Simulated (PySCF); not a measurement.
```json
{"atom": "N", "x (Å)": "2.6174", "y (Å)": "0.0930", "z (Å)": "-0.2007"}
{"atom": "C", "x (Å)": "1.5739", "y (Å)": "-0.7346", "z (Å)": "-0.3767"}
{"atom": "O", "x (Å)": "1.6108", "y (Å)": "-1.7498", "z (Å)": "-1.0483"}
{"atom": "C", "x (Å)": "0.2935", "y (Å)": "-0.3757", "z (Å)": "0.3393"}
{"atom": "Si", "x (Å)": "-1.1600", "y (Å)": "-1.3304", "z (Å)": "-0.4623"}
{"atom": "O", "x (Å)": "-2.3422", "y (Å)": "-0.2241", "z (Å)": "-0.1146"}
{"atom": "Si", "x (Å)": "-1.9978", "y (Å)": "1.2810", "z (Å)": "0.4107"}
{"atom": "C", "x (Å)": "-0.0736", "y (Å)": "1.0890", "z (Å)": "0.4235"}
{"atom": "O", "x (Å)": "0.7474", "y (Å)": "1.9846", "z (Å)": "0.4323"}
{"atom": "H", "x (Å)": "2.4413", "y (Å)": "1.0156", "z (Å)": "0.1786"}
{"atom": "H", "x (Å)": "3.4498", "y (Å)": "-0.0605", "z (Å)": "-0.7478"}
{"atom": "H", "x (Å)": "0.3988", "y (Å)": "-0.7068", "z (Å)": "1.3778"}
{"atom": "H", "x (Å)": "-1.0825", "y (Å)": "-1.4106", "z (Å)": "-1.9093"}
{"atom": "H", "x (Å)": "-1.5208", "y (Å)": "-2.5383", "z (Å)": "0.2635"}
{"atom": "H", "x (Å)": "-2.4335", "y (Å)": "2.2417", "z (Å)": "-0.5898"}
{"atom": "H", "x (Å)": "-2.5301", "y (Å)": "1.4349", "z (Å)": "1.7573"}
```

Geometry: GFN2-xTB.

Level of theory: PBE0/pcSseg-1, SCF density, gas phase, non-relativistic in PySCF.

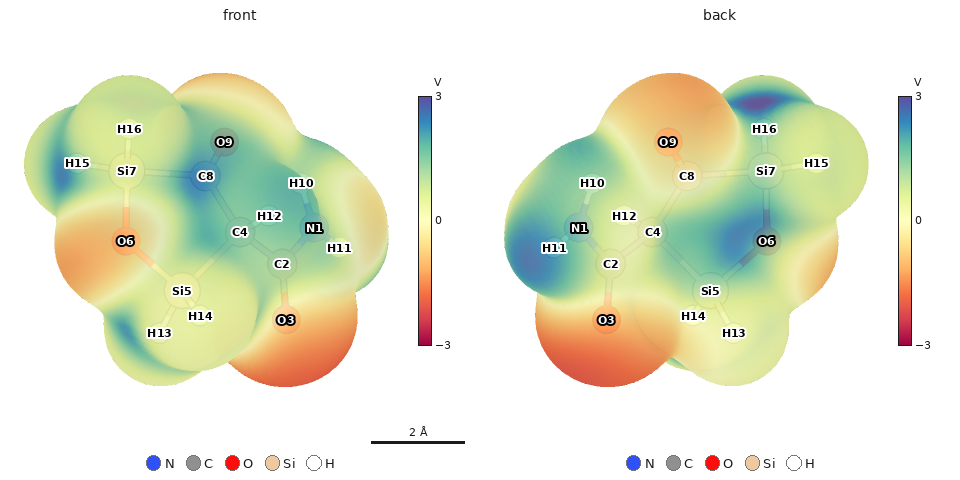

C₃H₇NO₃Si₂. The electrostatic potential painted on the density surface at 0.004 e/bohr³, seen from the front and from behind; red is negative and blue positive.

### Describe the electrostatic potential map.

The most negative region (about −2.0 V, or −46 kcal/mol for a unit charge) lies over O3, the most positive (about +2.9 V, or +67 kcal/mol for a unit charge) over Si7. O3 is a likely acceptor of a hydrogen bond.

Time and hardware: the PBE0/pcSseg-1 NMR shielding run behind this (16 atoms in its input) needed 44 s of wall time on one thread of Arm Neoverse V2, with a peak memory of 0.91 GiB. The host was shared with other jobs, which can slow a run.
